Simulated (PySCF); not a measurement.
**C3H12N2Si2: density, localisation and related maps**

```xyz
19

C    -0.8743    2.0239    1.1692
C    -1.1953    1.0282    0.4484
C    -1.1076   -0.3723    0.8359
N     0.0030   -0.9675    0.1103
Si   -0.5711   -1.9499   -1.1815
Si    1.6721   -0.4931    0.1453
N     1.8689    0.9054   -0.7775
H    -0.7774    3.1612    0.8589
H    -0.5363    1.9615    2.1941
H    -1.3965    1.2434   -0.5791
H    -1.9526   -0.9069    0.6532
H    -0.8110   -0.5067    1.8943
H    -1.5625   -2.9030   -0.6538
H     0.7615   -2.1908   -1.8633
H    -1.3789   -1.1830   -2.1040
H     2.1533   -0.0591    1.5350
H     2.5673   -1.5650   -0.2834
H     1.0347    1.1956   -1.1233
H     2.5834    1.6576   -0.6563
```

Geometry: GFN2-xTB, MD frame at 250 fs, 400 K.

These are results of PySCF, PBE0/pcSseg-1, SCF density, gas phase, non-relativistic, not measurements.

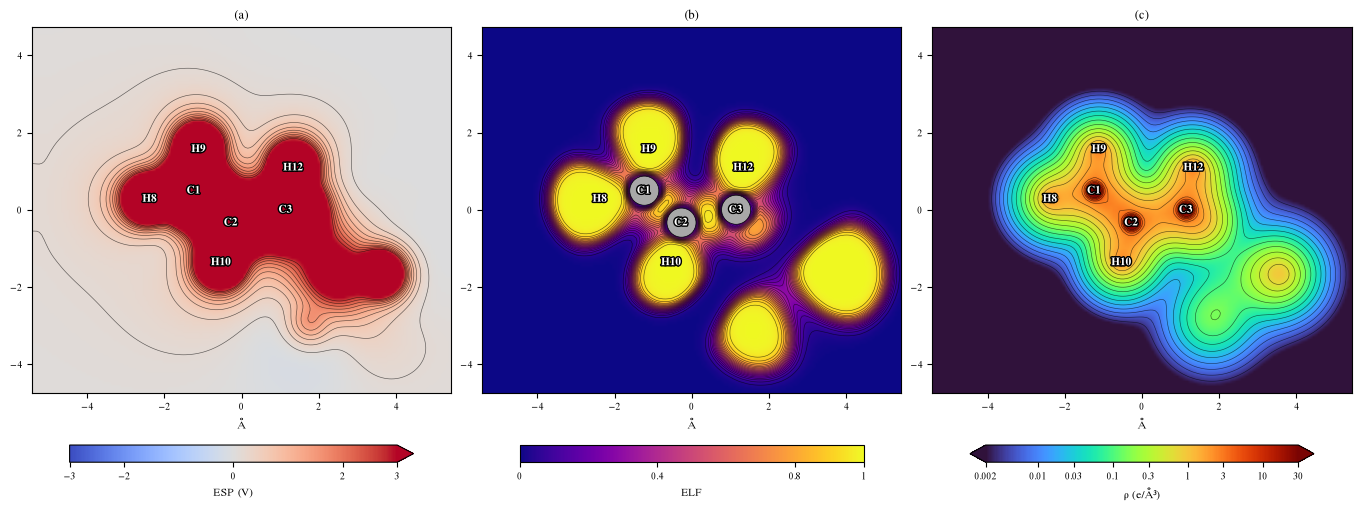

Figure 1. (a) molecular electrostatic potential; (b) ELF; (c) total electron density on the plane of atoms C2, C1 and H9. Grey discs cover the atomic cores in the ELF map.

Q: Interpret the plot.

A: Atoms in the plane: C and H.
C–C (1.27 Å): ρ at the midpoint is about 2.6 e/Å³; the ELF peaks at about 0.90 between the atoms; a short, multiple covalent bond.
C–C (1.46 Å): ρ is about 1.9 e/Å³ halfway; the ELF peaks at about 0.95 between the atoms, as expected for localised, covalent bonding.
The potential has no marked negative region in this plane.

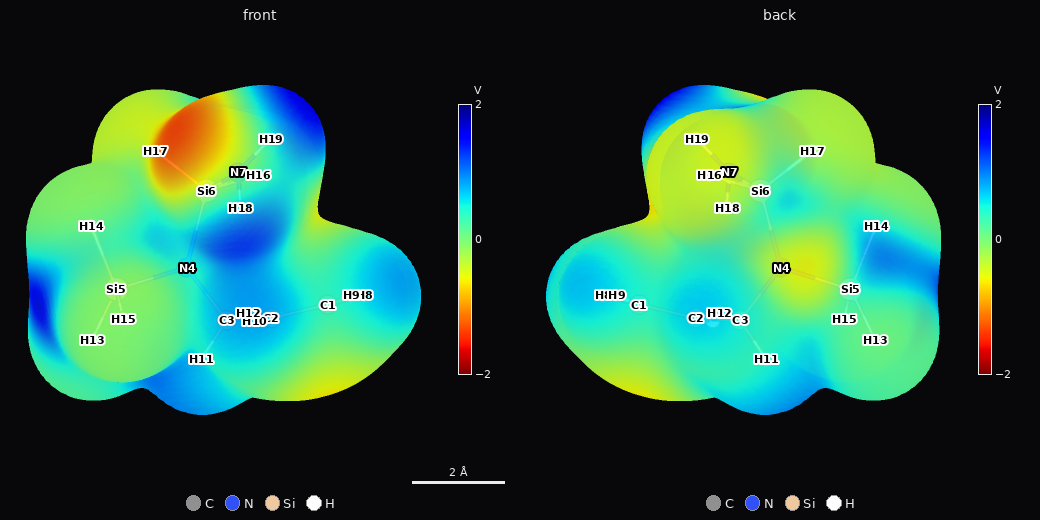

Figure 2. The molecular electrostatic potential painted on the density surface at 0.002 e/bohr³, seen from the front and from behind; the colour scale runs from red (negative) to blue (positive).

Q: Where is the surface potential most negative and most positive?

A: The most negative region (about −1.3 V, or −30 kcal/mol for a unit charge) lies over N7, the most positive (about +1.6 V, or +37 kcal/mol for a unit charge) over Si5 and H19. N7 is a likely acceptor of a hydrogen bond.

Time and hardware: the PBE0/pcSseg-1 NMR shielding run behind this (19 atoms in its input) took 96 s of wall time on one thread (processor not recorded).
